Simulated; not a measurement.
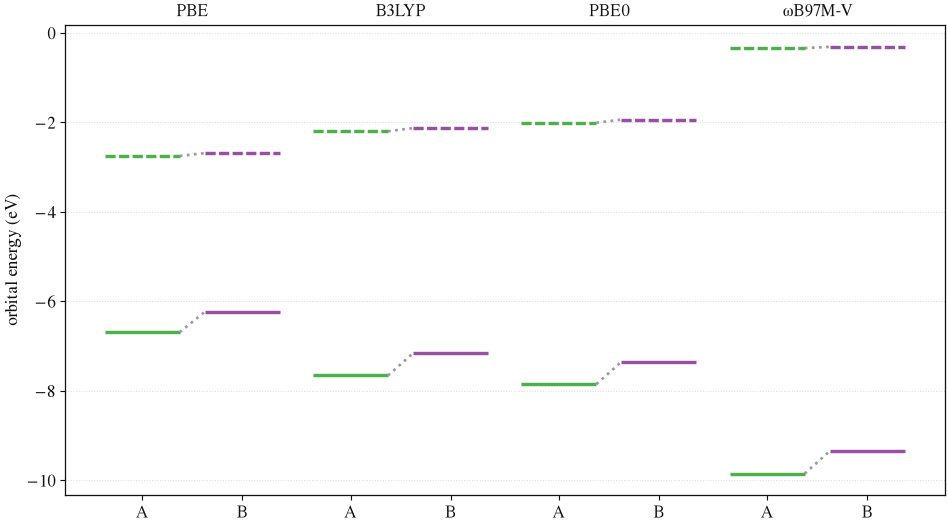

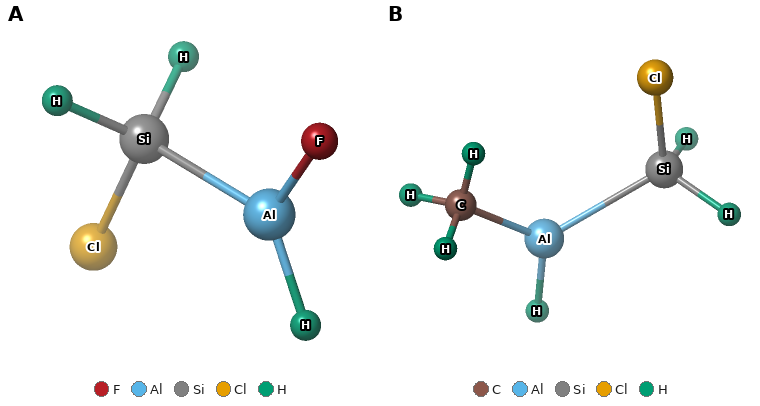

One change: A, AlSiH₃ClF (SMILES [F][AlH][SiH2]Cl), becomes B, CH₆AlClSi (SMILES [CH3][AlH][SiH2]Cl). F on Al is replaced by CH₃. HOMO (solid) and LUMO (dashed) computed in def2-TZVPP at PBE0-D4/def2-TZVP geometries, both minima by their frequencies, gas phase.

What does the change do to HOMO and LUMO?

PBE: the HOMO rises by 0.46 eV, the LUMO rises by 0.06 eV, and the separation goes from 3.94 to 3.55 eV. B3LYP: the HOMO rises by 0.50 eV, the LUMO rises by 0.07 eV, and the separation goes from 5.46 to 5.03 eV. PBE0: the HOMO rises by 0.50 eV, the LUMO rises by 0.07 eV, and the separation goes from 5.84 to 5.41 eV. ωB97M-V: the HOMO rises by 0.50 eV, the LUMO rises by 0.03 eV, and the separation goes from 9.51 to 9.04 eV.

Do the functionals agree on the effect?

They agree on the direction for both levels; the HOMO shift lies between 0.46 and 0.50 eV and the LUMO shift between 0.03 and 0.07 eV, while the separations themselves differ by up to 5.6 eV between functionals.

Known limits of this run: one conformer of each flexible molecule.
